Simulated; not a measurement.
# Density-of-states calculation, with input and output: LaAs

- system: LaAs (2 atoms in the cell)
- method: DFT PBE+U by linear response, scalar-relativistic, plane waves, PAW, no spin polarisation

It belongs to a series of runs on one base structure; here: U by linear-response.

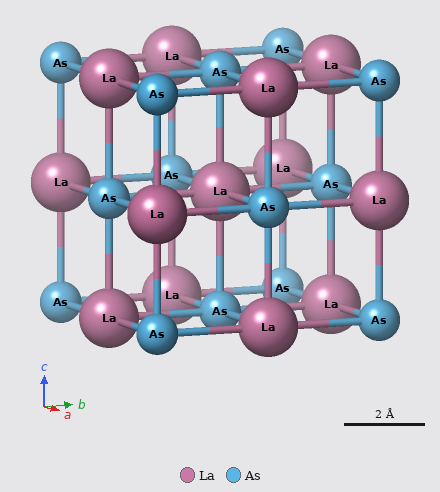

Figure 1. The structure (ball-and-stick view of the cell 4 times as large as that of the calculation, set on its symmetry axes, seen slightly off an axis). Near neighbours in the crystal (not all of them lie inside the picture): La has 6 As at 3.06 Å; As has 6 La at 3.06 Å.

Input file:
```yaml
crystal:
  lattice:
    - [0.0, 3.0624999861, 3.0624999861]
    - [3.0624999861, 0.0, 3.0624999861]
    - [3.0624999861, 3.0624999861, 0.0]
  atoms:
    - { symbol: La, position: [0.5, 0.5, 0.5] }
    - { symbol: As, position: [0.0, 0.0, 0.0] }
basis:
  ecutwfc: 420
  ecutrho_ratio: 4
kpoints:
  mp_grid: { grid: [8, 8, 8] }
hamiltonian:
  xc: pbe
  hubbard:
    sites: [{ species: La, l: f, u_eff: linear-response }]
    lr: { qmesh: [2, 2, 2] }
    projectors: ortho-atomic
scf:
  occupations: { method: gaussian, width: 0.05 }
output:
  forces: true
  stress: true
  eigenvalues: true
  populations: true
  hubbard: { sites: [{ species: La, l: f }] }
  dos: { projected: true, de: 0.02 }
  write_density: true
  write_potential: true
  elf: true
  volumetric_format: npy
```

Run on 4 threads of Arm Neoverse V2, 24 GiB of memory available, shared host.

Command:
```bash
dft run input.yaml --threads 4 --pin off --max-ram 6144MiB --backend cpu --events-out ev --progress --plain --runs-dir out
```

Output:
```
Warning: output.stress: scf.convergence.dr2_threshold = 1e-7 eV (the SCF's general default) is looser than the 2e-10 eV advised for a printed stress (1e-10 eV for each atom of the cell: 2). What an SCF threshold leaves in a stress goes as its square root, and in the free energy as the threshold itself, and one threshold admits the most on a small cell: of the crystals measured, under no hybrid functional and no lock of the moments, on runs that ended without the residual-converged pass, on stresses that held no estimate of that error, the worst erred by over 100 MPa in a component at 1e-7 eV an atom and by under 5 at 1e-10. Set scf.convergence.dr2_threshold to 2e-10 eV or tighter. The threshold is an SCF's pass mark: one that does not reach it within its budget of iterations ends unconverged, or closes short of it on a stop that the run arms, and scf.convergence.dr2_threshold's page says what that costs each kind of run
Engine: dft, aarch64-unknown-linux-gnu
Pseudopotentials: kind: paw
Pseudopotential: La, paw, valence charge 11, recommended cutoff 420 eV (normal), La.paw
Pseudopotential: As, paw, valence charge 15, recommended cutoff 420 eV (normal), As.paw
Functional definition: PBE
  parameter kappa = 0.804
  parameter beta = 0.06672455060314922
  exchange = pbe_x(kappa = kappa, mu = beta*pi^2/3)
  correlation = pbe_c(beta = beta)
davidson cushion auto → on  (block headroom 4 < Hubbard manifold empty extent 7; pin scf.eigensolver.cushion to override)
LR-U cycle 1: input U_eff = [0.000] eV
Crystal: 2 atoms, lattice volume = 57.446 Å³
Basis set: ecut = 420 eV, 1139 PW (Γ), exchange–correlation on 60×60×60 points (8 copies of the dense FFT grid, shifted against one another)
Bands: 17, of which v1, the nominal top of the filled ones, is band 13 counted from 1 (12 counted from 0)
Symmetry: 48 space group operations
Space group: Fm-3m (ITA 225), of the structure as read, at distance tolerance 3.9e-5 Å
k-points: 29 of 512
Non-local potential: La, projectors of the file, l = 0: 3, l = 1: 2, l = 2: 2, l = 3: 3
Non-local potential: As, projectors of the file, l = 0: 2, l = 1: 2, l = 2: 3, l = 3: 1
PAW form: soft (Blöchl's): semilocal exchange-correlation on the pseudo side does not see the compensation charge
PAW one-centre angular grid: La, 590 points (default); XC on 64 Gauss nodes
PAW one-centre angular grid: As, 590 points (default); XC on 64 Gauss nodes
Initial density: superposition of atomic densities (chi_scale 0.1, normalization cell, long waves kept (reshape's long-wave potential 0.00 eV rms))
Initial wavefunctions: pseudopotential atomic-orbital guess
Functional: x = pbe(κ = 0.804, μ = 0.2195149727645171), c = pbe(β = 0.06672455060314922)
iter 1 solved again at ethr=3.48e-3 eV; its pass at ethr=1.00e-1 eV (dr2=9.05e-1 eV) is discarded
SCF iter   1: F=—  HF=-11109.622019 eV  |F-HF|=—  |Δ(HF+E_count)|=         —  Δρ=3.45e-2  dr2=9.68e-1  ethr=3.48e-3  ⟨swp⟩=4.1  Hψ=2778  notcnv=0
preconditioner: auto → none  [insulator: Δε(μ)=0.217 eV  Ē_g=10.559 eV  σ=0.050 eV  W_gap=0.64  n_scr=14 (ndim 8)  ℏωp=18.3 eV  f_vac=0.000  D(μ)=0.73/eV (n_scr^D=0)  ε∞_Penn≈4.0]
SCF iter   2: F=—  HF=-11109.419108 eV  |F-HF|=—  |Δ(HF+E_count)|=   2.03e-1  Δρ=1.92e-2  dr2=3.05e-1  ethr=3.48e-3  ⟨swp⟩=6.0  Hψ=1662  notcnv=0  defer=6
SCF iter   3: F=—  HF=-11109.347576 eV  |F-HF|=—  |Δ(HF+E_count)|=   7.15e-2  Δρ=9.62e-3  dr2=3.90e-2  ethr=1.17e-3  ⟨swp⟩=5.7  Hψ=1554  notcnv=0  defer=2
iter 4 solved again at ethr=1.19e-5 eV; its pass at ethr=1.50e-4 eV (dr2=3.10e-3 eV) is discarded
SCF iter   4: F=—  HF=-11109.349453 eV  |F-HF|=—  |Δ(HF+E_count)|=   1.88e-3  Δρ=1.95e-3  dr2=3.66e-3  ethr=1.19e-5  ⟨swp⟩=4.4  Hψ=2765  notcnv=0  defer=8
eigensolver tolerance schedule calibrated: the retry pair's looser diagonalisation under-reported the residual by θ = 0.15 (0.14/decade); ethr = c·dr2/N_el runs at the constant in force after the calibration composes with the one it found (an armed cap, an earlier calibration), c = 5.3e-2
SCF iter   5: F=—  HF=-11109.347933 eV  |F-HF|=—  |Δ(HF+E_count)|=   1.52e-3  Δρ=9.13e-4  dr2=6.62e-4  ethr=7.46e-6  ⟨swp⟩=4.2  Hψ=1583  notcnv=0
SCF iter   6: F=—  HF=-11109.347930 eV  |F-HF|=—  |Δ(HF+E_count)|=   3.21e-6  Δρ=5.77e-4  dr2=4.15e-4  ethr=1.35e-6  ⟨swp⟩=5.0  Hψ=1798  notcnv=0
SCF iter   7: F=—  HF=-11109.347806 eV  |F-HF|=—  |Δ(HF+E_count)|=   1.25e-4  Δρ=2.95e-4  dr2=1.11e-4  ethr=8.47e-7  ⟨swp⟩=3.5  Hψ=1150  notcnv=0
SCF iter   8: F=—  HF=-11109.347770 eV  |F-HF|=—  |Δ(HF+E_count)|=   3.56e-5  Δρ=7.18e-5  dr2=5.62e-6  ethr=2.26e-7  ⟨swp⟩=4.3  Hψ=1349  notcnv=0
SCF iter   9: F=—  HF=-11109.347768 eV  |F-HF|=—  |Δ(HF+E_count)|=   2.43e-6  Δρ=1.43e-5  dr2=2.86e-7  ethr=1.15e-8  ⟨swp⟩=4.4  Hψ=1587  notcnv=0
SCF iter  10: F=—  HF=-11109.347768 eV  |F-HF|=—  |Δ(HF+E_count)|=   5.87e-8  Δρ=1.61e-6  dr2=1.15e-9  ethr=5.85e-10  ⟨swp⟩=4.9  Hψ=1348  notcnv=0
SCF iter  11: F=—  HF=-11109.347768 eV  |F-HF|=—  |Δ(HF+E_count)|=  8.09e-10  Δρ=5.66e-7  dr2=3.01e-10  ethr=2.36e-12  ⟨swp⟩=4.9  Hψ=1744  notcnv=0
SCF iter  12: F=-11109.347768 eV  HF=-11109.347768 eV  |F-HF|=7.28e-12  |Δ(HF+E_count)|=  1.07e-10  Δρ=8.75e-8  dr2=9.04e-12  ethr=1.00e-12  ⟨swp⟩=3.8  Hψ=1137  notcnv=0
SCF 1 converged in 12 iterations: F = -11109.347768 eV  dr2 = 9.04e-12
  greatest PAW one-centre occupation: 0.999 electrons in one spin orbital (limit 2), on the As atom at site 1 (counted from 0), in its partial waves of l = 2
LR-U reference ψ shed before the perturbed-orbit SCFs — 0.01 GiB of wavefunction and exchange-operator storage released
NSCF: frozen V_eff on 29 k-points
NSCF: frozen V_eff on 130 k-points
DFPT response loops at q = (0, 0, -0.5) (fractional): preconditioner auto → Kerker (q_TF=auto, 2.391 Å⁻¹) (partly filled bands, converged f_vac=0.000); β = 1.00, the filter's whole step (`scf.mixing.beta` (0.50) is not read by the response loops under this deck's `scf.mixing.preconditioner`; to damp them name `kerker` or `kerker_dos`, under which they read `scf.mixing.beta`, and type it under 1.00, their step now; both keys bind the ground state too); Broyden in place of MSR1
NSCF: frozen V_eff on 118 k-points
DFPT response loops at q = (0, -0.5, -0.5) (fractional): mixed as the last ones told, above
NSCF: frozen V_eff on 29 k-points
DFPT response loops at q = (0, 0, 0) (fractional): mixed as the last ones told, above
LR-U cycle 1: largest |computed − input| of the U and V asked for = 3.5572 eV
LR-U result after 1 cycle(s), on the 2×2×2 q mesh at shift [0, 0, 0]:
  orbit [0]: n₀ = 0.2033, χ₀ = -0.1035 eV⁻¹, χ = -0.0756 eV⁻¹, U = 3.557 eV (written back: yes)
  q = [0.0000, 0.0000, 0.0000], weight 0.1250: sites [0] shifted on 29 pairs of k-points with 17 bands, 6 passes, the loops' stops and last bands leave some 1.4e-5 eV⁻¹ in χ
  q = [0.0000, 0.0000, -0.5000], weight 0.5000: sites [0] shifted on 65 pairs of k-points with 17 bands, 4 passes, the loops' stops and last bands leave some 2.3e-5 eV⁻¹ in χ
  q = [0.0000, -0.5000, -0.5000], weight 0.3750: sites [0] shifted on 59 pairs of k-points with 17 bands, 7 passes, the loops' stops and last bands leave some 1.4e-5 eV⁻¹ in χ
iter 1 solved again at ethr=2.94e-3 eV; its pass at ethr=3.10e-3 eV (dr2=7.63e-1 eV) is discarded
SCF iter   1: F=—  HF=-11109.321966 eV  |F-HF|=—  |Δ(HF+E_count)|=         —  Δρ=3.40e-2  dr2=7.70e-1  ethr=2.94e-3  ⟨swp⟩=1.0  Hψ=2752  notcnv=0
preconditioner: auto → none  [insulator: Δε(μ)=0.101 eV  Ē_g=11.769 eV  σ=0.050 eV  W_gap=0.58  n_scr=14 (ndim 8)  ℏωp=18.3 eV  f_vac=0.000  D(μ)=0.69/eV (n_scr^D=0)  ε∞_Penn≈3.4]
SCF iter   2: F=—  HF=-11109.127006 eV  |F-HF|=—  |Δ(HF+E_count)|=   1.95e-1  Δρ=1.61e-2  dr2=1.83e-1  ethr=2.94e-3  ⟨swp⟩=4.9  Hψ=1187  notcnv=0
SCF iter   3: F=—  HF=-11109.087565 eV  |F-HF|=—  |Δ(HF+E_count)|=   3.94e-2  Δρ=8.27e-3  dr2=2.92e-2  ethr=7.02e-4  ⟨swp⟩=3.5  Hψ=1095  notcnv=0  defer=1
SCF iter   4: F=—  HF=-11109.084764 eV  |F-HF|=—  |Δ(HF+E_count)|=   2.80e-3  Δρ=2.30e-3  dr2=2.33e-3  ethr=1.12e-4  ⟨swp⟩=2.2  Hψ=711  notcnv=0  defer=1
SCF iter   5: F=—  HF=-11109.084804 eV  |F-HF|=—  |Δ(HF+E_count)|=   4.00e-5  Δρ=3.18e-4  dr2=4.30e-5  ethr=8.95e-6  ⟨swp⟩=2.3  Hψ=753  notcnv=0  defer=1
SCF iter   6: F=—  HF=-11109.084812 eV  |F-HF|=—  |Δ(HF+E_count)|=   8.48e-6  Δρ=2.10e-5  dr2=2.14e-7  ethr=1.66e-7  ⟨swp⟩=2.0  Hψ=680  notcnv=0  defer=1
SCF iter   7: F=-11109.084812 eV  HF=-11109.084812 eV  |F-HF|=8.03e-9  |Δ(HF+E_count)|=   1.66e-7  Δρ=4.44e-6  dr2=5.97e-9  ethr=3.85e-10  ⟨swp⟩=9.8  Hψ=3886  notcnv=0
SCF 2 converged in 7 iterations: F = -11109.084812 eV  dr2 = 5.97e-9
SCF converged after 7 iterations
Free energy (F): -11109.084812 eV
Harris-Foulkes:  -11109.084812 eV  (|F-HF|=8.03e-9)
Internal energy: -11109.084088 eV  (E = F + TS)
E sigma→0 (E₀):  -11109.084450 eV
Entropy (-TS):   -0.000725 eV (-0.362 meV/atom)
Fermi energy:    10.207230 eV
--- Per-component energies (eV) ---
  E_band       = -262.700143
  E_kinetic    = 296.550129
  E_local      = -2218.310372  (includes V_loc(G=0)·N_el)
  E_nonlocal   = -577.131834
  E_hartree    = 1147.475389
  E_xc         = -219.962108
  E_vxc        = -228.618541  (∫ρ·V_xc dr)
  E_hubbard    = 0.189804  (on-site DFT+U / exact-exchange correction)
  E_vhub       = 0.187876  (the Hubbard potential's part of the band-sum identity)
  E_paw        = -7250.438968  (= ΣΔE_a)
  E_vpaw       = 169.671929  (= ΣTr[D̂ρ^β])
  E_aug_tail   = 0.000010  (compensation charges beyond the density's cutoff)
  E_ewald      = -2287.456139
  E_smearing   = -0.000725  (= −TS)
  E_closure    = 0.000000  (closes the sum)
  Σ components = -11109.084812   (vs F -11109.084812, Δ=0.00e0)
--- Forces (eV/Å), atoms counted from 1 ---
  atom   1  La     0.00000000    -0.00000000    -0.00000000
  atom   2  As    -0.00000000     0.00000000    -0.00000000
  max |Σ_I F_I| component: 1.39e-29 eV/Å
--- Stress (GPa, compression-positive) ---
        2.832698       0.000000       0.000000
       -0.000000       2.832698      -0.000000
        0.000000       0.000000       2.832698
  P = ⅓ Tr σ = 2.8327 GPa (28.327 kbar)
--- Band table (eV; the first three rows and the last of 29) ---
  k-point 0: bands = ["-23.8316", "-23.8316", "-23.8197", "-23.8197", "-23.8197", "-22.0737", "-5.5860", "-5.5860", "-5.5860", "0.2348", "10.5443", "10.5443", "10.5443", "11.7509", "11.7509", "11.7509", "12.6329"]
  k-point 1: bands = ["-23.8316", "-23.8316", "-23.8196", "-23.8196", "-23.8196", "-22.0679", "-5.6866", "-5.5909", "-5.5909", "0.4270", "9.6305", "9.9448", "9.9448", "11.9803", "12.0190", "12.0190", "13.3126"]
  k-point 2: bands = ["-23.8316", "-23.8316", "-23.8196", "-23.8194", "-23.8194", "-22.0540", "-5.9118", "-5.6025", "-5.6025", "0.8958", "8.3095", "9.1267", "9.1267", "12.3075", "12.6535", "12.6535", "14.0625"]
  k-point 28: bands = ["-23.8362", "-23.8315", "-23.8194", "-23.8194", "-23.8190", "-22.0152", "-5.8828", "-5.8828", "-5.8046", "0.9679", "8.4188", "8.9865", "8.9865", "12.7913", "12.7913", "14.2055", "14.2286"]
Occupation matrices written to [file]
--- Löwdin populations: 2 sites ---
  site symbol       q [e]
     0     La     10.6231
     1     As     15.3541
  spilling = 0.000877 (of n_electrons = 26.000000)
--- Occupation matrices: 1 shell (run DFT+U table (ortho-atomic); ε = 4.61e-4) ---
  La0 f_4F: site group Oh (m-3m)
  La0 f_4F -      Tr n = 0.0539  λ = 0.001 0.005 0.005 0.005 0.012 0.012 0.012  [xyz 1.00 (A2u 1.00) A2u(1.00) | 3× z(x2-y2) 0.33 (T2u 1.00) T2u(1.00) | 3× z3 0.33 (T1u 1.00) T1u(1.00)]
  Tr n, λ and their labels are of the run-group-symmetrised matrices; stabiliser: 96 of 96 elements of G0×{1,Θ} (closed), max defect 5.2e-17 at τ = 9.8e-5
```

File populations.tsv:
```
# site	symbol	l	j	q
# orbitals = lowdin
# n_electrons = 26.000000
# spilling = 0.000877
0	La	0_5S	-	1.947174
0	La	0_6S	-	0.440618
0	La	1_5P	-	5.973830
0	La	2_5D	-	2.153655
0	La	3_4F	-	0.107799
1	As	0_4S	-	1.561179
1	As	1_4P	-	3.795636
1	As	2_3D	-	9.997305
```

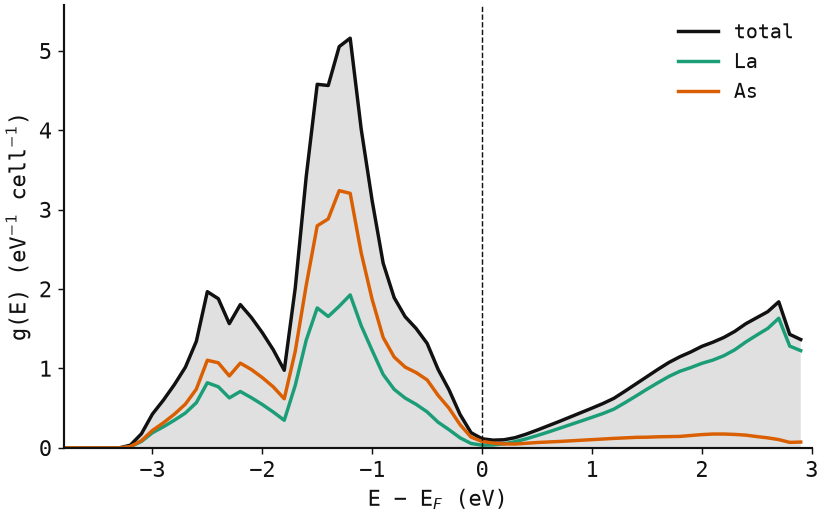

Figure 2. Density of states (projected on Löwdin-orthogonalised atomic shells), with energies from the Fermi level. There are states at the Fermi level: a metal at this level of theory.

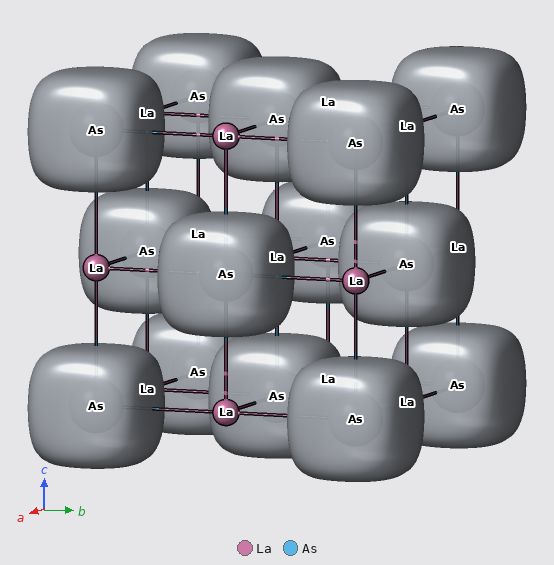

Figure 3. Isosurface of the ELF at 0.5 (grey), seen slightly off an axis. Only the valence region is drawn (cores and ρ < 0.01 e/Å³ removed). Sticks mark near contacts. The outline is the cell set on symmetry axes. Along the contacts the grid gives the following. La–As (3.06 Å): the ELF peaks at about 0.70 in the valence shell of As, 1.0 Å from its nucleus, and drops to about 0.20 between the two atoms; no shared pair; the contact is polar. The fields are those of the smooth PAW valence density.

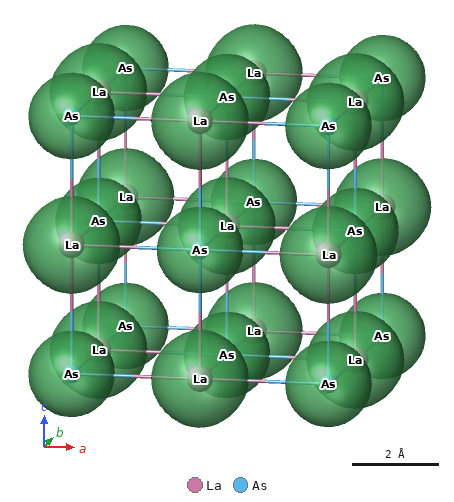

Figure 4. Isosurface of the valence charge density (pseudo) at 0.5 e/Å³ (green), seen slightly off an axis. Sticks mark near contacts. The outline is the cell set on symmetry axes. At this value the density breaks into separate islands; it holds about 70 % of the electrons treated as valence (semicore included). It is pinched off along the La–As (3.06 Å) contacts. On the grid the lowest density along these lines, outside the cores, is 0.23 e/Å³ (La–As, 3.06 Å).

Key numbers:

```csv
quantity,value
outcome,converged
space group (tolerance 0.01 Å),Fm-3m (225)
electrons treated,26
free energy,−11109.0848 eV
Fermi energy,10.207 eV
gap on the k-point mesh,none (metallic)
pressure,2.83 GPa
largest force (length of the vector),under 0.001 eV/Å
wall time,7.4 s (CPU time 27 s)
peak memory,0.48 GiB
```

Notes:

Warnings of the run: the SCF threshold is looser than advised for the printed stress.
